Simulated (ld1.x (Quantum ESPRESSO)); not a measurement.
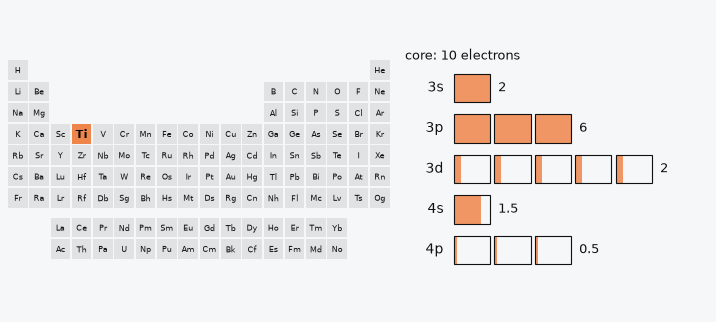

Left, the place of titanium in the periodic table; right, the valence shells of the reference configuration: a box for each of the 2l + 1 orbitals, shaded by the share of the shell that is filled, with the electron count at the right.

# Ti: pseudopotential generation (part 1 of 2)

Titanium (Ti, Z = 22), core [Ne], reference valence 3s2 3p6 3d2 4s1.5 4p0.5, valence charge 12. Computed at this level: TM potential, LDA (PZ), scalar-relativistic, made with ld1.x (Quantum ESPRESSO) 7.5.

The input:
```
 &input
   title='Ti', zed=22., rel=1, dft='PZ', iswitch=3,
   config='[Ar] 3d2 4s1.5 4p0.5 4f-2',
   nld=4, rlderiv=2.35, eminld=-7.0, emaxld=5.0, deld=0.02
 /
 &inputp
   pseudotype=2, tm=.true., lloc=-1, rcloc=1.20,
   nlcc=.true., rcore=0.72,
   file_pseudopw='Ti.UPF', file_wfcaegen='ae.wfc', file_wfcncgen='nc.wfc', file_beta='beta', file_chi='chi'
 /
4
3S  1  0   2.00   0.00  1.10  1.10  0.0
3P  2  1   6.00   0.00  1.55  1.55  0.0
3D  3  2   2.00   0.00  2.15  2.15  0.0
4F  4  3  -2.00  -0.15  1.90  1.90  0.0
 &test
   configts(1)='3s2 3p6 3d2 4s1.5 4p0.5'
 /
```

Input of the test run:
```
 &input
   title='Ti', zed=22., rel=1, dft='PZ', iswitch=2,
   config='[Ar] 3d2 4s1.5 4p0.5 4f-2'
 /
 &test
   file_pseudo='Ti.UPF', nconf=10,
   configts(1)='3s2 3p6 3d2 4s1.5 4p0.5',
   configts(2)='3s2 3p6 3d2 4s2 4p0',
   configts(3)='3s2 3p6 3d2 4s1 4p0',
   configts(4)='3s2 3p6 3d2 4s0 4p0',
   configts(5)='3s2 3p6 3d2 4s1.5 4p0',
   configts(6)='3s2 3p6 3d2 4s0 4p1',
   configts(7)='3s2 3p6 3d2 4s0 4p2',
   configts(8)='3s2 3p6 3d2 4s1 4p1',
   configts(9)='3s2 3p6 3d2 4s1.5 4p0.5', lsdts(9)=1,
   configts(10)='3s2 3p6 3d2 4s2 4p0', lsdts(10)=1
 /
```

Run as:
```bash
ld1.x < Ti.in > Ti.out
```

The program's output:
```
     Program LD1 v.7.5
     --------------------------- All-electron run ----------------------------

     Ti
     scalar relativistic calculation

     atomic number is 22.00
     dft =PZ   lsd =0 sic =0 latt =0  beta=0.20 tr2=1.0E-14
     Exchange-correlation= PZ
                           (   1   1   0   0   0   0   0)
     mesh =1177 r(mesh) = 100.37945 a.u. xmin = -7.00 dx = 0.01250
     1 Ry =  13.60569312 eV, c = 137.03599908

     n l     nl                  e(Ry)          e(Ha)          e(eV)
     1 0     1S 1( 2.00)      -356.9667      -178.4834     -4856.7796
     2 0     2S 1( 2.00)       -39.4059       -19.7030      -536.1450
     2 1     2P 1( 6.00)       -32.6815       -16.3407      -444.6539
     3 0     3S 1( 2.00)        -4.6267        -2.3134       -62.9495
     3 1     3P 1( 6.00)        -2.9011        -1.4505       -39.4714
     3 2     3D 1( 2.00)        -0.3747        -0.1873        -5.0979
     4 0     4S 1( 1.50)        -0.3681        -0.1841        -5.0084
     4 1     4P 1( 0.50)        -0.1377        -0.0688        -1.8731

     final scf error:  2.6E-15 reached in  38 iterations

     Etot =   -1703.329483 Ry,    -851.664741 Ha,  -23174.978231 eV

     Ekin =    1716.706810 Ry,     858.353405 Ha,   23356.986039 eV
     Encl =   -4052.340985 Ry,   -2026.170492 Ha,  -55134.907869 eV
     Eh   =     712.329215 Ry,     356.164608 Ha,    9691.732708 eV
     Exc  =     -80.024524 Ry,     -40.012262 Ha,   -1088.789109 eV

     normalization and overlap integrals

     s(1S/1S) =  1.000000  <r> =   0.0697  <r2> =    0.0065  r(max) =   0.0455
     s(2S/2S) =  1.000000  <r> =   0.3259  <r2> =    0.1256  r(max) =   0.2682
     s(2P/2P) =  1.000000  <r> =   0.2904  <r2> =    0.1040  r(max) =   0.2196
     s(3S/3S) =  1.000000  <r> =   1.0090  <r2> =    1.1762  r(max) =   0.8685
     s(3P/3P) =  1.000000  <r> =   1.0875  <r2> =    1.3965  r(max) =   0.9016
     s(3D/3D) =  1.000000  <r> =   1.5895  <r2> =    3.4157  r(max) =   0.9719
     s(4S/4S) =  1.000000  <r> =   3.4442  <r2> =   13.6862  r(max) =   2.8475
     s(4P/4P) =  1.000000  <r> =   4.7011  <r2> =   25.9531  r(max) =   3.7489

     ------------------------ End of All-electron run ------------------------

     --------------------- Generating NC pseudopotential ---------------------

      Generating local potential from pseudized AE potential:
      Matching radius rcloc =   1.2000

      Local pseudo, rcloc= 1.202 Estimated cut-off energy=    16.95 Ry

      Computing core charge for nlcc:

       r > 0.73 : true rho core
       r < 0.73 : rho core = a sin(br)/r    a=   3.30  b=   3.78

      Integrated core pseudo-charge :   2.72

      Wfc   3S  rcut= 1.088  Using Troullier-Martins method

      Wfc   3P  rcut= 1.543  Using Troullier-Martins method

      Wfc   3D  rcut= 2.136  Using Troullier-Martins method

      Wfc   4F  rcut= 1.885  Using Troullier-Martins method

     ------------------- End of pseudopotential generation -------------------

     --------------------------- All-electron run ----------------------------

     Ti
     scalar relativistic calculation

     atomic number is 22.00
     dft =PZ   lsd =0 sic =0 latt =0  beta=0.20 tr2=1.0E-14
     Exchange-correlation= PZ
                           (   1   1   0   0   0   0   0)
     mesh =1177 r(mesh) = 100.37945 a.u. xmin = -7.00 dx = 0.01250
     1 Ry =  13.60569312 eV, c = 137.03599908

     n l     nl                  e(Ry)          e(Ha)          e(eV)
     1 0     1S 1( 2.00)      -356.9667      -178.4834     -4856.7796
     2 0     2S 1( 2.00)       -39.4059       -19.7030      -536.1450
     2 1     2P 1( 6.00)       -32.6815       -16.3407      -444.6539
     3 0     3S 1( 2.00)        -4.6267        -2.3134       -62.9495
     3 1     3P 1( 6.00)        -2.9011        -1.4505       -39.4714
     3 2     3D 1( 2.00)        -0.3747        -0.1873        -5.0979
     4 0     4S 1( 1.50)        -0.3681        -0.1841        -5.0084
     4 1     4P 1( 0.50)        -0.1377        -0.0688        -1.8731

     final scf error:  2.6E-15 reached in  38 iterations

     Etot =   -1703.329483 Ry,    -851.664741 Ha,  -23174.978231 eV

     Ekin =    1716.706810 Ry,     858.353405 Ha,   23356.986039 eV
     Encl =   -4052.340985 Ry,   -2026.170492 Ha,  -55134.907869 eV
     Eh   =     712.329215 Ry,     356.164608 Ha,    9691.732708 eV
     Exc  =     -80.024524 Ry,     -40.012262 Ha,   -1088.789109 eV

     normalization and overlap integrals

     s(1S/1S) =  1.000000  <r> =   0.0697  <r2> =    0.0065  r(max) =   0.0455
     s(2S/2S) =  1.000000  <r> =   0.3259  <r2> =    0.1256  r(max) =   0.2682
     s(2P/2P) =  1.000000  <r> =   0.2904  <r2> =    0.1040  r(max) =   0.2196
     s(3S/3S) =  1.000000  <r> =   1.0090  <r2> =    1.1762  r(max) =   0.8685
     s(3P/3P) =  1.000000  <r> =   1.0875  <r2> =    1.3965  r(max) =   0.9016
     s(3D/3D) =  1.000000  <r> =   1.5895  <r2> =    3.4157  r(max) =   0.9719
     s(4S/4S) =  1.000000  <r> =   3.4442  <r2> =   13.6862  r(max) =   2.8475
     s(4P/4P) =  1.000000  <r> =   4.7011  <r2> =   25.9531  r(max) =   3.7489

     ------------------------ End of All-electron run ------------------------

     Computing logarithmic derivative in   2.34604
     Computing logarithmic derivative in   2.34604
     Computing the partial wave expansion
     R is outside the sphere for l=    0 j= 0.00
     R is outside the sphere for l=    1 j= 0.00
     R is outside the sphere for l=    2 j= 0.00
     R is outside the sphere for l=    3 j= 0.00

     ---------------------- Testing the pseudopotential ----------------------

     Ti
     scalar relativistic calculation

     atomic number is 22.00   valence charge is 12.00
     dft =PZ   lsd =0 sic =0 latt =0  beta=0.20 tr2=1.0E-14
     mesh =1177 r(mesh) = 100.37945 xmin = -7.00 dx = 0.01250

     n l     nl             e AE (Ry)        e PS (Ry)    De AE-PS (Ry)
     1 0     3S   1( 2.00)       -4.62671       -4.62677        0.00006
     2 1     3P   1( 6.00)       -2.90109       -2.90110        0.00001
     3 2     3D   1( 2.00)       -0.37469       -0.37469        0.00000
     2 0     4S   1( 1.50)       -0.36811       -0.37202        0.00392
     3 1     4P   1( 0.50)       -0.13767       -0.13823        0.00056

     eps = 3.5E-15  iter = 10

     Etot =   -1703.329483 Ry,    -851.664741 Ha,  -23174.978231 eV
     Etotps =  -117.225736 Ry,     -58.612868 Ha,   -1594.937390 eV

     Ekin =      46.102753 Ry,      23.051376 Ha,     627.259905 eV
     Encl =    -245.849818 Ry,    -122.924909 Ha,   -3344.957172 eV
     Ehrt =      91.464620 Ry,      45.732310 Ha,    1244.439549 eV
     Ecxc =     -16.284587 Ry,      -8.142294 Ha,    -221.563097 eV
     (Ecc =      -1.461791 Ry,      -0.730895 Ha,     -19.888673 eV)
     Epseu=       7.341296 Ry,       3.670648 Ha,      99.883425 eV

     ---------------------- End of pseudopotential test ----------------------
```

Output of the test run (extracts):
```
     ---------------------- Testing the pseudopotential ----------------------

     Ti
     scalar relativistic calculation

     atomic number is 22.00   valence charge is 12.00
     dft =PZ   lsd =0 sic =0 latt =0  beta=0.20 tr2=1.0E-14
     mesh =1177 r(mesh) = 100.37945 xmin = -7.00 dx = 0.01250

     n l     nl             e AE (Ry)        e PS (Ry)    De AE-PS (Ry)
     1 0     3S   1( 2.00)       -4.62671       -4.62677        0.00006
     2 1     3P   1( 6.00)       -2.90109       -2.90110        0.00001
     3 2     3D   1( 2.00)       -0.37469       -0.37469        0.00000
     2 0     4S   1( 1.50)       -0.36811       -0.37202        0.00392
     3 1     4P   1( 0.50)       -0.13767       -0.13823        0.00056

     eps = 3.7E-15  iter = 10

     Etot =   -1703.329483 Ry,    -851.664741 Ha,  -23174.978231 eV
     Etotps =  -117.225736 Ry,     -58.612868 Ha,   -1594.937392 eV

     Ekin =      46.102752 Ry,      23.051376 Ha,     627.259902 eV
     Encl =    -245.849818 Ry,    -122.924909 Ha,   -3344.957172 eV
     Ehrt =      91.464620 Ry,      45.732310 Ha,    1244.439549 eV
     Ecxc =     -16.284587 Ry,      -8.142294 Ha,    -221.563097 eV
     (Ecc =      -1.461791 Ry,      -0.730895 Ha,     -19.888673 eV)
     Epseu=       7.341296 Ry,       3.670648 Ha,      99.883425 eV

     ---------------------- End of pseudopotential test ----------------------

     ---------------------- Testing the pseudopotential ----------------------

     Ti
     scalar relativistic calculation

     atomic number is 22.00   valence charge is 12.00
     dft =PZ   lsd =0 sic =0 latt =0  beta=0.20 tr2=1.0E-14
     mesh =1177 r(mesh) = 100.37945 xmin = -7.00 dx = 0.01250

     n l     nl             e AE (Ry)        e PS (Ry)    De AE-PS (Ry)
     1 0     3S   1( 2.00)       -4.57615       -4.57706        0.00091
     2 1     3P   1( 6.00)       -2.85064       -2.85156        0.00092
     3 2     3D   1( 2.00)       -0.32801       -0.32864        0.00063
     2 0     4S   1( 2.00)       -0.33810       -0.34239        0.00428
     3 1     4P   1( 0.00)       -0.11313       -0.11658        0.00345

     eps = 8.4E-15  iter = 15

     Etot =   -1703.443259 Ry,    -851.721630 Ha,  -23176.526240 eV
     Etotps =  -117.340646 Ry,     -58.670323 Ha,   -1596.500821 eV
     dEtot_ae =      -0.113777 Ry
     dEtot_ps =      -0.114910 Ry,   Delta E=       0.001133 Ry

     Ekin =      45.969626 Ry,      22.984813 Ha,     625.448621 eV
     Encl =    -246.444582 Ry,    -123.222291 Ha,   -3353.049355 eV
     Ehrt =      92.020060 Ry,      46.010030 Ha,    1251.996696 eV
     Ecxc =     -16.329956 Ry,      -8.164978 Ha,    -222.180373 eV
     (Ecc =      -1.461791 Ry,      -0.730895 Ha,     -19.888673 eV)
     Epseu=       7.444207 Ry,       3.722103 Ha,     101.283590 eV

     ---------------------- End of pseudopotential test ----------------------

     ---------------------- Testing the pseudopotential ----------------------

     Ti
     scalar relativistic calculation

     atomic number is 22.00   valence charge is 12.00
     dft =PZ   lsd =0 sic =0 latt =0  beta=0.20 tr2=1.0E-14
     mesh =1177 r(mesh) = 100.37945 xmin = -7.00 dx = 0.01250

     n l     nl             e AE (Ry)        e PS (Ry)    De AE-PS (Ry)
     1 0     3S   1( 2.00)       -5.11765       -5.13191        0.01426  !
     2 1     3P   1( 6.00)       -3.39212       -3.40588        0.01376  !
     3 2     3D   1( 2.00)       -0.85556       -0.86966        0.01410  !
     2 0     4S   1( 1.00)       -0.77914       -0.80622        0.02708  !
     3 1     4P   1( 0.00)       -0.49809       -0.52618        0.02808  !

     eps = 6.7E-15  iter = 11

     Etot =   -1702.889395 Ry,    -851.444697 Ha,  -23168.990524 eV
     Etotps =  -116.772109 Ry,     -58.386054 Ha,   -1588.765477 eV
     dEtot_ae =       0.440088 Ry
     dEtot_ps =       0.453627 Ry,   Delta E=      -0.013539 Ry

     Ekin =      46.022730 Ry,      23.011365 Ha,     626.171140 eV
     Encl =    -239.826358 Ry,    -119.913179 Ha,   -3263.003829 eV
     Ehrt =      85.748688 Ry,      42.874344 Ha,    1166.670328 eV
     Ecxc =     -15.908658 Ry,      -7.954329 Ha,    -216.448321 eV
     (Ecc =      -1.461791 Ry,      -0.730895 Ha,     -19.888673 eV)
     Epseu=       7.191490 Ry,       3.595745 Ha,      97.845205 eV

     ---------------------- End of pseudopotential test ----------------------

     ---------------------- Testing the pseudopotential ----------------------

     Ti
     scalar relativistic calculation

     atomic number is 22.00   valence charge is 12.00
     dft =PZ   lsd =0 sic =0 latt =0  beta=0.20 tr2=1.0E-14
     mesh =1177 r(mesh) = 100.37945 xmin = -7.00 dx = 0.01250

     n l     nl             e AE (Ry)        e PS (Ry)    De AE-PS (Ry)
     1 0     3S   1( 2.00)       -5.75195       -5.78364        0.03169  !
     2 1     3P   1( 6.00)       -4.02502       -4.05560        0.03058  !
     3 2     3D   1( 2.00)       -1.46451       -1.49852        0.03401  !
     2 0     4S   1( 0.00)       -1.24472       -1.32783        0.08311  !
     3 1     4P   1( 0.00)       -0.90742       -1.00138        0.09396  !

     eps = 2.0E-16  iter =  9

     Etot =   -1701.875119 Ry,    -850.937560 Ha,  -23155.190608 eV
     Etotps =  -115.709015 Ry,     -57.854508 Ha,   -1574.301351 eV
     dEtot_ae =       1.454363 Ry
     dEtot_ps =       1.516721 Ry,   Delta E=      -0.062358 Ry

     Ekin =      45.922684 Ry,      22.961342 Ha,     624.809940 eV
     Encl =    -231.986909 Ry,    -115.993454 Ha,   -3156.342691 eV
     Ehrt =      78.970540 Ry,      39.485270 Ha,    1074.448929 eV
     Ecxc =     -15.436804 Ry,      -7.718402 Ha,    -210.028413 eV
     (Ecc =      -1.461791 Ry,      -0.730895 Ha,     -19.888673 eV)
     Epseu=       6.821474 Ry,       3.410737 Ha,      92.810885 eV

     ---------------------- End of pseudopotential test ----------------------

     ---------------------- Testing the pseudopotential ----------------------

     Ti
     scalar relativistic calculation

     atomic number is 22.00   valence charge is 12.00
     dft =PZ   lsd =0 sic =0 latt =0  beta=0.20 tr2=1.0E-14
     mesh =1177 r(mesh) = 100.37945 xmin = -7.00 dx = 0.01250

     n l     nl             e AE (Ry)        e PS (Ry)    De AE-PS (Ry)
     1 0     3S   1( 2.00)       -4.83350       -4.84089        0.00739  !
     2 1     3P   1( 6.00)       -3.10813       -3.11528        0.00715  !
     3 2     3D   1( 2.00)       -0.57967       -0.58673        0.00706  !
     2 0     4S   1( 1.50)       -0.55155       -0.56566        0.01412  !
     3 1     4P   1( 0.00)       -0.29736       -0.31124        0.01388  !

     eps = 8.6E-15  iter = 14

     Etot =   -1703.221555 Ry,    -851.610778 Ha,  -23173.509799 eV
     Etotps =  -117.114424 Ry,     -58.557212 Ha,   -1593.422913 eV
     dEtot_ae =       0.107928 Ry
     dEtot_ps =       0.111312 Ry,   Delta E=      -0.003384 Ry

     Ekin =      46.013770 Ry,      23.006885 Ha,     626.049232 eV
     Encl =    -243.304601 Ry,    -121.652301 Ha,   -3310.327740 eV
     Ehrt =      88.972664 Ry,      44.486332 Ha,    1210.534769 eV
     Ecxc =     -16.128174 Ry,      -8.064087 Ha,    -219.434989 eV
     (Ecc =      -1.461791 Ry,      -0.730895 Ha,     -19.888673 eV)
     Epseu=       7.331917 Ry,       3.665959 Ha,      99.755816 eV

     ---------------------- End of pseudopotential test ----------------------

     ---------------------- Testing the pseudopotential ----------------------

     Ti
     scalar relativistic calculation

     atomic number is 22.00   valence charge is 12.00
     dft =PZ   lsd =0 sic =0 latt =0  beta=0.20 tr2=1.0E-14
     mesh =1177 r(mesh) = 100.37945 xmin = -7.00 dx = 0.01250

     n l     nl             e AE (Ry)        e PS (Ry)    De AE-PS (Ry)
     1 0     3S   1( 2.00)       -5.20676       -5.21954        0.01279  !
     2 1     3P   1( 6.00)       -3.48051       -3.49276        0.01225  !
     3 2     3D   1( 2.00)       -0.93596       -0.94906        0.01310  !
     2 0     4S   1( 0.00)       -0.82825       -0.85351        0.02525  !
     3 1     4P   1( 1.00)       -0.54301       -0.56387        0.02086  !

     eps = 5.7E-16  iter = 10

     Etot =   -1702.606567 Ry,    -851.303284 Ha,  -23165.142465 eV
     Etotps =  -116.487233 Ry,     -58.243617 Ha,   -1584.889550 eV
     dEtot_ae =       0.722915 Ry
     dEtot_ps =       0.738503 Ry,   Delta E=      -0.015587 Ry

     Ekin =      46.344425 Ry,      23.172212 Ha,     630.548022 eV
     Encl =    -238.761311 Ry,    -119.380655 Ha,   -3248.513125 eV
     Ehrt =      84.832910 Ry,      42.416455 Ha,    1154.210540 eV
     Ecxc =     -15.838009 Ry,      -7.919004 Ha,    -215.487085 eV
     (Ecc =      -1.461791 Ry,      -0.730895 Ha,     -19.888673 eV)
     Epseu=       6.934751 Ry,       3.467376 Ha,      94.352097 eV

     ---------------------- End of pseudopotential test ----------------------

     ---------------------- Testing the pseudopotential ----------------------

     Ti
     scalar relativistic calculation

     atomic number is 22.00   valence charge is 12.00
     dft =PZ   lsd =0 sic =0 latt =0  beta=0.20 tr2=1.0E-14
     mesh =1177 r(mesh) = 100.37945 xmin = -7.00 dx = 0.01250

     n l     nl             e AE (Ry)        e PS (Ry)    De AE-PS (Ry)
     1 0     3S   1( 2.00)       -4.76408       -4.76238       -0.00170
     2 1     3P   1( 6.00)       -3.03786       -3.03594       -0.00193
     3 2     3D   1( 2.00)       -0.49999       -0.49876       -0.00123
     2 0     4S   1( 0.00)       -0.44321       -0.44709        0.00388
     3 1     4P   1( 2.00)       -0.19514       -0.19186       -0.00328

     eps = 4.9E-15  iter = 12

     Etot =   -1702.970355 Ry,    -851.485178 Ha,  -23170.092051 eV
     Etotps =  -116.858441 Ry,     -58.429221 Ha,   -1589.940092 eV
     dEtot_ae =       0.359128 Ry
     dEtot_ps =       0.367295 Ry,   Delta E=      -0.008167 Ry

     Ekin =      46.542644 Ry,      23.271322 Ha,     633.244935 eV
     Encl =    -244.215589 Ry,    -122.107795 Ha,   -3322.722361 eV
     Ehrt =      89.990426 Ry,      44.995213 Ha,    1224.382119 eV
     Ecxc =     -16.175197 Ry,      -8.087599 Ha,    -220.074767 eV
     (Ecc =      -1.461791 Ry,      -0.730895 Ha,     -19.888673 eV)
     Epseu=       6.999275 Ry,       3.499637 Ha,      95.229982 eV

     ---------------------- End of pseudopotential test ----------------------

     ---------------------- Testing the pseudopotential ----------------------

     Ti
     scalar relativistic calculation

     atomic number is 22.00   valence charge is 12.00
     dft =PZ   lsd =0 sic =0 latt =0  beta=0.20 tr2=1.0E-14
     mesh =1177 r(mesh) = 100.37945 xmin = -7.00 dx = 0.01250

     n l     nl             e AE (Ry)        e PS (Ry)    De AE-PS (Ry)
     1 0     3S   1( 2.00)       -4.67466       -4.67398       -0.00069
     2 1     3P   1( 6.00)       -2.94890       -2.94810       -0.00080
     3 2     3D   1( 2.00)       -0.41869       -0.41812       -0.00057
     2 0     4S   1( 1.00)       -0.39535       -0.39906        0.00371
     3 1     4P   1( 1.00)       -0.15882       -0.15765       -0.00117

     eps = 4.7E-16  iter = 12

     Etot =   -1703.212747 Ry,    -851.606373 Ha,  -23173.389953 eV
     Etotps =  -117.106915 Ry,     -58.553458 Ha,   -1593.320748 eV
     dEtot_ae =       0.116736 Ry
     dEtot_ps =       0.118821 Ry,   Delta E=      -0.002085 Ry

     Ekin =      46.242632 Ry,      23.121316 Ha,     629.163058 eV
     Encl =    -245.282790 Ry,    -122.641395 Ha,   -3337.242364 eV
     Ehrt =      90.944775 Ry,      45.472387 Ha,    1237.366696 eV
     Ecxc =     -16.244191 Ry,      -8.122096 Ha,    -221.013480 eV
     (Ecc =      -1.461791 Ry,      -0.730895 Ha,     -19.888673 eV)
     Epseu=       7.232659 Ry,       3.616330 Ha,      98.405342 eV

     ---------------------- End of pseudopotential test ----------------------
```

(Continued in part 2.) Outcome of the run: generated.

Cost: the run behind this took 3.5 s (wall time) on one thread (processor not recorded).
